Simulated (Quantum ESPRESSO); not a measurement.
# SnCl2 (invented, CdI2 type): band edges, effective masses and transport

Aim: where do the bands of SnCl2 (invented, CdI2 type) have their extrema, how heavy are electrons and holes, and what Seebeck coefficient follows?

Main program and level: Quantum ESPRESSO 7.5; DFT PBEsol, scalar-relativistic, plane waves, PseudoDojo norm-conserving pseudopotentials.

## Step 1: The starting structure

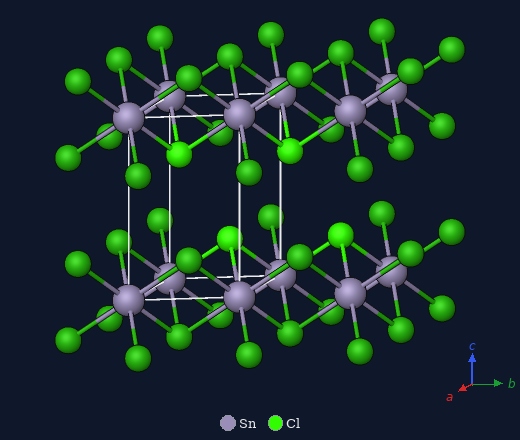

The cell as given, slightly off an axis (tin purple, chlorine green). 1×2×1 cells are drawn. Some periodic images of atoms are drawn too.

## Step 2: A first look on a coarse mesh

A coarse mesh with broad smearing shows cheaply whether there is a gap and how far the cell is from rest. The later settings follow from it.

probe.in

```
&CONTROL
  calculation = 'scf'
  prefix      = 'x'
  outdir      = './tmp'
  pseudo_dir  = './pseudo'
  tprnfor     = .true.
  tstress     = .true.
  verbosity   = 'high'
/
&SYSTEM
  ibrav       = 0
  nat         = 3
  ntyp        = 2
  ecutwfc     = 72.0
  occupations = 'smearing'
  smearing    = 'gaussian'
  degauss     = 0.01
/
&ELECTRONS
  conv_thr         = 1.0d-07
  mixing_beta      = 0.7
  electron_maxstep = 100
/
ATOMIC_SPECIES
 Sn    118.7100  Sn.upf
 Cl     35.4500  Cl.upf
CELL_PARAMETERS angstrom
     3.903230287    0.000000000    0.000000000
    -1.951615144    3.380296586    0.000000000
     0.000000000    0.000000000    6.486970000
ATOMIC_POSITIONS crystal
 Sn     0.000000000   0.000000000   0.000000000
 Cl     0.333333333   0.666666667   0.245644000
 Cl     0.666666667   0.333333333   0.754356000
K_POINTS automatic
 6 6 4 0 0 0
```

Started as:

```bash
$ OMP_NUM_THREADS=1 mpirun -n 4 pw.x -nk 4 -in probe.in > probe.out
```

Output:

```text
Program PWSCF v.7.5

     This program is part of the open-source Quantum ESPRESSO suite
     for quantum simulation of materials; please cite
         "P. Giannozzi et al., J. Phys.:Condens. Matter 21 395502 (2009);
         "P. Giannozzi et al., J. Phys.:Condens. Matter 29 465901 (2017);
         "P. Giannozzi et al., J. Chem. Phys. 152 154105 (2020);
     in publications or presentations arising from this work. More details at

     Message from routine setup:
     using ibrav=0 with symmetry is DISCOURAGED, use correct ibrav instead

     G-vector sticks info
     --------------------
     sticks:   dense  smooth     PW     G-vecs:    dense   smooth      PW
     Sum        1069    1069    313                47623    47623    7403

     Using Slab Decomposition

     bravais-lattice index     =            0
     lattice parameter (alat)  =       7.3760  a.u.
     unit-cell volume          =     577.5871 (a.u.)^3
     number of atoms/cell      =            3
     number of atomic types    =            2
     number of electrons       =        28.00
     number of Kohn-Sham states=           18
     kinetic-energy cutoff     =      72.0000  Ry
     charge density cutoff     =     288.0000  Ry
     scf convergence threshold =      1.0E-07
     mixing beta               =       0.7000
     number of iterations used =            8  plain     mixing
     Exchange-correlation= PBESOL
                           (   1   4  10   8   0   0   0)

     celldm(1)=   7.376036  celldm(2)=   0.000000  celldm(3)=   0.000000
     celldm(4)=   0.000000  celldm(5)=   0.000000  celldm(6)=   0.000000

     crystal axes: (cart. coord. in units of alat)
               a(1) = (   1.000000   0.000000   0.000000 )
               a(2) = (  -0.500000   0.866025   0.000000 )
               a(3) = (   0.000000   0.000000   1.661949 )

     reciprocal axes: (cart. coord. in units 2 pi/alat)
               b(1) = (  1.000000  0.577350 -0.000000 )
               b(2) = (  0.000000  1.154701  0.000000 )
               b(3) = (  0.000000 -0.000000  0.601703 )

     PseudoPot. # 1 for Sn read from file:
     ./pseudo/Sn.upf
     Pseudo is Norm-conserving + core correction, Zval = 14.0
     Using radial grid of 1628 points,  6 beta functions with:
                l(1) =   0
                l(2) =   0
                l(3) =   1
                l(4) =   1
                l(5) =   2
                l(6) =   2

     PseudoPot. # 2 for Cl read from file:
     ./pseudo/Cl.upf
     Pseudo is Norm-conserving + core correction, Zval =  7.0
     Using radial grid of 1028 points,  6 beta functions with:
                l(1) =   0
                l(2) =   0
                l(3) =   1
                l(4) =   1
                l(5) =   2
                l(6) =   2

     atomic species   valence    mass     pseudopotential
     Sn               14.00   118.71000     Sn( 1.00)
     Cl                7.00    35.45000     Cl( 1.00)

     12 Sym. Ops., with inversion, found

                                    s                        frac. trans.

      isym =  1     identity

 cryst.   s( 1) = (     1          0          0      )
                  (     0          1          0      )
                  (     0          0          1      )

 cart.    s( 1) = (  1.0000000  0.0000000  0.0000000 )
                  (  0.0000000  1.0000000  0.0000000 )
                  (  0.0000000  0.0000000  1.0000000 )

      isym =  2     180 deg rotation - cart. axis [1,0,0]

 cryst.   s( 2) = (     1          0          0      )
                  (    -1         -1          0      )
                  (     0          0         -1      )

 cart.    s( 2) = (  1.0000000  0.0000000  0.0000000 )
                  (  0.0000000 -1.0000000  0.0000000 )
                  (  0.0000000  0.0000000 -1.0000000 )

      isym =  3     120 deg rotation - cryst. axis [0,0,1]

 cryst.   s( 3) = (     0          1          0      )
                  (    -1         -1          0      )
                  (     0          0          1      )

 cart.    s( 3) = ( -0.5000000 -0.8660254  0.0000000 )
                  (  0.8660254 -0.5000000  0.0000000 )
                  (  0.0000000  0.0000000  1.0000000 )

      isym =  4     120 deg rotation - cryst. axis [0,0,-1]

 cryst.   s( 4) = (    -1         -1          0      )
                  (     1          0          0      )
                  (     0          0          1      )

 cart.    s( 4) = ( -0.5000000  0.8660254  0.0000000 )
                  ( -0.8660254 -0.5000000  0.0000000 )
                  (  0.0000000  0.0000000  1.0000000 )

      isym =  5     180 deg rotation - cryst. axis [0,1,0]

 cryst.   s( 5) = (    -1         -1          0      )
[...]
cart.    s( 5) = ( -0.5000000 -0.8660254  0.0000000 )
[...]
isym =  6     180 deg rotation - cryst. axis [1,1,0]

 cryst.   s( 6) = (     0          1          0      )
[...]
cart.    s( 6) = ( -0.5000000  0.8660254  0.0000000 )
[...]
isym =  7     inversion

 cryst.   s( 7) = (    -1          0          0      )
[...]
cart.    s( 7) = ( -1.0000000 -0.0000000  0.0000000 )
[...]
isym =  8     inv. 180 deg rotation - cart. axis [1,0,0]

 cryst.   s( 8) = (    -1          0          0      )
[...]
cart.    s( 8) = ( -1.0000000 -0.0000000  0.0000000 )
[...]
isym =  9     inv. 120 deg rotation - cryst. axis [0,0,1]

 cryst.   s( 9) = (     0         -1          0      )
[...]
cart.    s( 9) = (  0.5000000  0.8660254  0.0000000 )
[...]
isym = 10     inv. 120 deg rotation - cryst. axis [0,0,-1]

 cryst.   s(10) = (     1          1          0      )
[...]
cart.    s(10) = (  0.5000000 -0.8660254  0.0000000 )
[...]
isym = 11     inv. 180 deg rotation - cryst. axis [0,1,0]

 cryst.   s(11) = (     1          1          0      )
                  (     0         -1          0      )
                  (     0          0          1      )

 cart.    s(11) = (  0.5000000  0.8660254  0.0000000 )
                  (  0.8660254 -0.5000000  0.0000000 )
                  (  0.0000000  0.0000000  1.0000000 )

      isym = 12     inv. 180 deg rotation - cryst. axis [1,1,0]

 cryst.   s(12) = (     0         -1          0      )
                  (    -1          0          0      )
                  (     0          0          1      )

 cart.    s(12) = (  0.5000000 -0.8660254  0.0000000 )
[...]
k = 0.0000-0.5774 0.0000 (  5944 PWs)   bands (ev):

[...]
occupation numbers
[...]
k = 0.0000-0.5774 0.1504 (  5980 PWs)   bands (ev):

[...]
occupation numbers
[...]
k = 0.0000-0.5774-0.3009 (  5960 PWs)   bands (ev):

[...]
occupation numbers
[...]
k = 0.1667 0.2887 0.0000 (  5964 PWs)   bands (ev):

[...]
occupation numbers
[...]
k = 0.1667 0.2887 0.1504 (  5967 PWs)   bands (ev):

[...]
occupation numbers
[...]
k = 0.1667 0.2887-0.3009 (  5952 PWs)   bands (ev):

[...]
occupation numbers
[...]
k = 0.1667 0.4811 0.0000 (  5970 PWs)   bands (ev):

[...]
occupation numbers
[...]
k = 0.1667 0.4811 0.1504 (  5970 PWs)   bands (ev):

[...]
occupation numbers
[...]
k = 0.1667 0.4811-0.3009 (  5964 PWs)   bands (ev):

[...]
occupation numbers
[...]
k = 0.3333 0.5774 0.0000 (  5970 PWs)   bands (ev):

[...]
occupation numbers
[...]
k = 0.3333 0.5774 0.1504 (  5973 PWs)   bands (ev):

[...]
occupation numbers
[...]
k = 0.3333 0.5774-0.3009 (  5982 PWs)   bands (ev):

[...]
9.2368  12.3738

     occupation numbers
[...]
0.0000   0.0000

          k = 0.0000 0.1925-0.1504 (  5934 PWs)   bands (ev):

[...]
8.6861  11.3376

     occupation numbers
[...]
0.0000   0.0000

          k = 0.0000 0.3849-0.1504 (  5945 PWs)   bands (ev):

   -16.4800 -16.4330 -16.4258 -16.4122 -16.4079 -10.6904 -10.3354  -2.5517
    -0.2930   0.7242   0.9611   1.7476   1.8064   4.0010   7.0518   8.6275
     8.8491  10.3294

     occupation numbers
     1.0000   1.0000   1.0000   1.0000   1.0000   1.0000   1.0000   1.0000
     1.0000   1.0000   1.0000   1.0000   1.0000   1.0000   0.0000   0.0000
     0.0000   0.0000

          k =-0.1667 0.4811-0.1504 (  5970 PWs)   bands (ev):

   -16.4796 -16.4349 -16.4312 -16.4133 -16.4019 -10.5077 -10.2910  -2.6485
    -0.4164   0.3844   0.6258   1.4758   1.7142   3.9974   7.5063   8.5084
     8.9765  10.7999

     occupation numbers
     1.0000   1.0000   1.0000   1.0000   1.0000   1.0000   1.0000   1.0000
     1.0000   1.0000   1.0000   1.0000   1.0000   1.0000   0.0000   0.0000
     0.0000   0.0000

     the Fermi energy is     5.8375 ev

!    total energy              =    -222.88996609 Ry
     estimated scf accuracy    <       0.00000001 Ry
     smearing contrib. (-TS)   =      -0.00000000 Ry
     internal energy E=F+TS    =    -222.88996609 Ry

     The total energy is F=E-TS. E is the sum of the following terms:
     one-electron contribution =    -108.07223417 Ry
     hartree contribution      =      67.30276245 Ry
     xc contribution           =     -61.39158949 Ry
     ewald contribution        =    -120.72890488 Ry

     convergence has been achieved in   7 iterations

     Forces acting on atoms (cartesian axes, Ry/au):

     atom    1 type  1   force =     0.00000000    0.00000000    0.00000000
     atom    2 type  2   force =    -0.00000000    0.00000000    0.01843515
     atom    3 type  2   force =     0.00000000   -0.00000000   -0.01843515
     The non-local contrib.  to forces
     atom    1 type  1   force =     0.00000000    0.00000000    0.00000000
     atom    2 type  2   force =     0.00000000    0.00000000   -0.12673287
     atom    3 type  2   force =     0.00000000   -0.00000000    0.12673287
     The ionic contribution  to forces
     atom    1 type  1   force =     0.00000000   -0.00000000   -0.00000000
     atom    2 type  2   force =     0.00000001   -0.00000000   10.13718629
     atom    3 type  2   force =    -0.00000001    0.00000000  -10.13718629
     The local contribution  to forces
     atom    1 type  1   force =     0.00000000   -0.00000000    0.00000000
     atom    2 type  2   force =     0.00000003   -0.00000002   -9.99547251
     atom    3 type  2   force =    -0.00000003    0.00000002    9.99547251
     The core correction contribution to forces
     atom    1 type  1   force =    -0.00000000    0.00000000    0.00000000
     atom    2 type  2   force =    -0.00000000    0.00000000    0.00319368
     atom    3 type  2   force =     0.00000000   -0.00000000   -0.00319368
     The Hubbard contrib.    to forces
     atom    1 type  1   force =     0.00000000    0.00000000    0.00000000
     atom    2 type  2   force =     0.00000000    0.00000000    0.00000000
     atom    3 type  2   force =     0.00000000    0.00000000    0.00000000
     The SCF correction term to forces
     atom    1 type  1   force =    -0.00000000   -0.00000000    0.00000000
     atom    2 type  2   force =     0.00000000   -0.00000000    0.00026056
     atom    3 type  2   force =    -0.00000000    0.00000000   -0.00026056

     Total force =     0.026071     Total SCF correction =     0.000368

     Computing stress (Cartesian axis) and pressure

          total   stress  (Ry/bohr**3)                   (kbar)     P=       43.55
   0.00034783   0.00000000   0.00000000           51.17        0.00        0.00
   0.00000000   0.00034783  -0.00000000            0.00       51.17       -0.00
   0.00000000  -0.00000000   0.00019240            0.00       -0.00       28.30

     kinetic stress (kbar)  19730.60      0.00      0.00
                                0.00  19730.60      0.00
                                0.00      0.00  19744.15

     local   stress (kbar) -14020.80      0.00     -0.00
                                0.00 -14020.80      0.00
                               -0.00      0.00  10859.91

     nonloc. stress (kbar)  -6022.03     -0.00      0.00
                               -0.00  -6022.03      0.00
                                0.00      0.00  -6034.12

     hartree stress (kbar)   9407.89     -0.00     -0.00
                               -0.00   9407.89     -0.00
                               -0.00     -0.00  -1674.51

     exc-cor stress (kbar)   5176.02     -0.00      0.00
                               -0.00   5176.02     -0.00
                                0.00     -0.00   5174.42

     corecor stress (kbar)  -8578.18      0.00     -0.00
                                0.00  -8578.18      0.00
                               -0.00      0.00  -8577.90

     ewald   stress (kbar)  -5642.34     -0.00      0.00
                               -0.00  -5642.34     -0.00
                                0.00     -0.00 -19463.65

     hubbard stress (kbar)      0.00      0.00      0.00
                                0.00      0.00      0.00
                                0.00      0.00      0.00

     DFT-D   stress (kbar)      0.00      0.00      0.00
[...]
XDM     stress (kbar)      0.00      0.00      0.00
[...]
dft-nl  stress (kbar)      0.00      0.00      0.00
                                0.00      0.00      0.00
                                0.00      0.00      0.00

     TS-vdW  stress (kbar)      0.00      0.00      0.00
                                0.00      0.00      0.00
                                0.00      0.00      0.00

     MDB     stress (kbar)      0.00      0.00      0.00
                                0.00      0.00      0.00
                                0.00      0.00      0.00

     3D-RISM stress (kbar)      0.00      0.00      0.00
                                0.00      0.00      0.00
                                0.00      0.00      0.00

     Writing all to output data dir ./tmp/x.save/ :
     XML data file, charge density, pseudopotentials, collected wavefunctions

   JOB DONE.
```

Elapsed: 9.9 s, on 4 MPI ranks of Arm Neoverse V1, shared host; peak memory 0.09 GiB.

Numbers from this step:

```yaml
free_energy: -3032.5725 eV
energy_per_atom: -1010.8575 eV
volume_per_atom: 28.53 Å³
pressure: 4.355 GPa
gap_on_the_ground_state_mesh: 2.254 eV
```

Force by atom:

```csv
atom,x (eV/Å),y (eV/Å),z (eV/Å),size
Sn1,0.000,0.000,0.000,0.000
Cl2,0.000,0.000,0.474,0.474
Cl3,0.000,0.000,-0.474,0.474
```

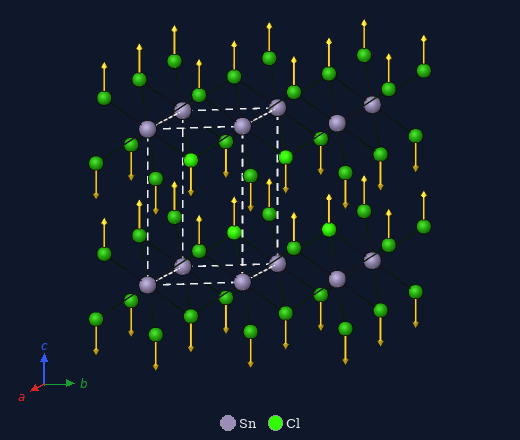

Force as arrows, the longest 0.474 eV/Å. 1×2×1 cells are drawn. Some periodic images of atoms are drawn too.

The cell starts compressed (4.4 GPa), and the mesh shows a gap of 2.25 eV.

(Part 1 of 5 ends here.)

[Launcher and loader lines and one remark on files are left out of these logs.]

[Logs are printed without paths, hosts, clocks, repeated set-up lines and the standing remarks that a program may print on its own settings, such as how far it seeks lower states.]

[Hosts, paths, dates, database ids (printed as entryN), source tags and the programs' standing remarks are cut or masked in the printed files.]
